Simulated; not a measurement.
# Bands of BeS along high-symmetry lines

Two layers of BeS; a = 3.425 Å in the plane. These bands were computed with PBEsol (a plane-wave cutoff of 420 eV and 6 × 6 × 1 k-points). Dots are the computed points. Zero is the top of the valence band.

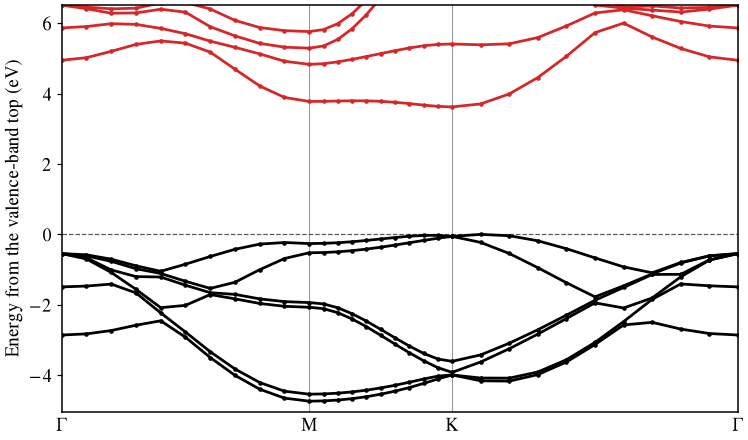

Along this path the valence-band top lies between K and Γ (about 10 % of the way from K) and the conduction-band bottom at K. The gap between them is 3.62 eV and indirect; the smallest vertical gap is 3.67 eV, between K and M (about 10 % of the way from K). The top valence bands (6 of them) reach down to −4.7 eV. Gaps from PBEsol tend to fall short of measured ones, often by a third or more.

The run (SCF and bands, PBEsol, BeS, 4 atoms, k-mesh 6×6×1, cutoff 420 eV) took 1.7 s on 4 threads of Arm Neoverse V1, shared host.
